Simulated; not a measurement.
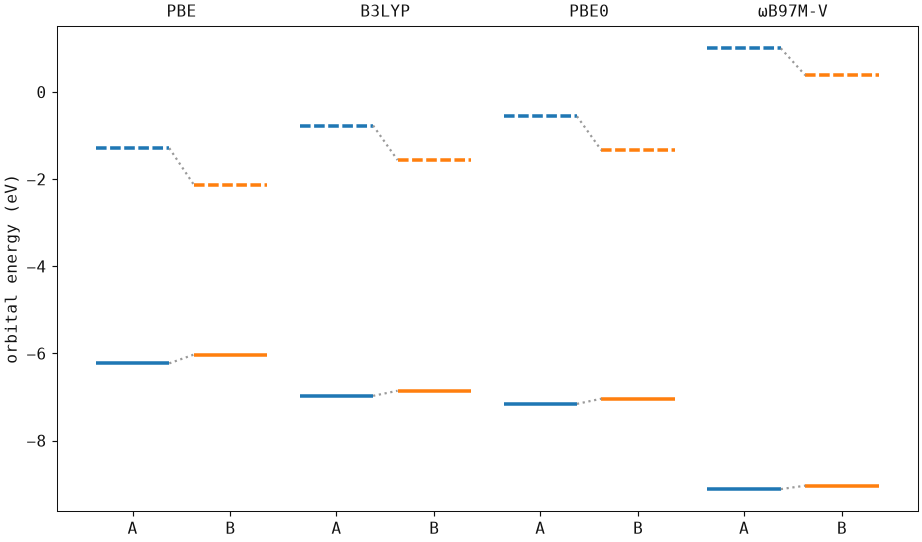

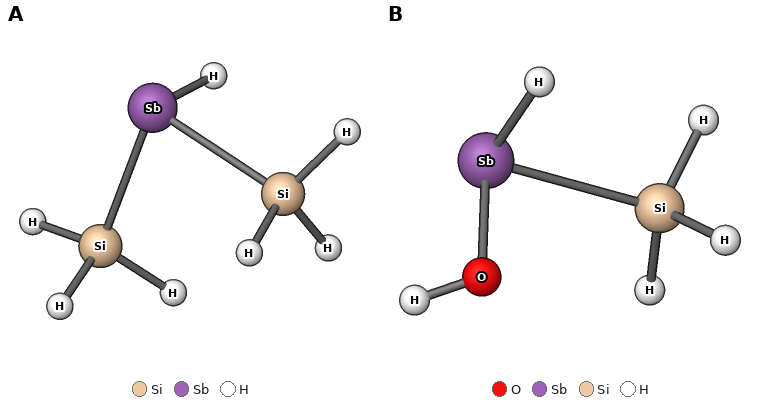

One change: A, Si₂SbH₇ (SMILES [SiH3][SbH][SiH3]), becomes B, SiSbH₅O (SMILES [OH][SbH][SiH3]). SiH₃ on Sb is replaced by OH. HOMO (solid) and LUMO (dashed) computed in def2-TZVPP at PBE0-D4/def2-TZVP geometries, both minima by their frequencies, gas phase. Empty levels above zero depend strongly on the basis.

What does the change do to HOMO and LUMO?

Answer. PBE: the HOMO rises by 0.20 eV, the LUMO falls by 0.84 eV, and the separation goes from 4.94 to 3.90 eV. B3LYP: the HOMO rises by 0.12 eV, the LUMO falls by 0.79 eV, and the separation goes from 6.20 to 5.30 eV. PBE0: the HOMO rises by 0.12 eV, the LUMO falls by 0.78 eV, and the separation goes from 6.60 to 5.70 eV. ωB97M-V: the HOMO rises by 0.08 eV, the LUMO falls by 0.62 eV, and the separation goes from 10.12 to 9.42 eV.

Do the functionals agree on the effect?

Answer. They agree on the direction for both levels; the HOMO shift lies between 0.08 and 0.20 eV and the LUMO shift between −0.84 and −0.62 eV, while the separations themselves differ by up to 5.5 eV between functionals.

Known limits of this run: core potentials past krypton; spin-orbit coupling is left out, and with Sb it can shift these values.
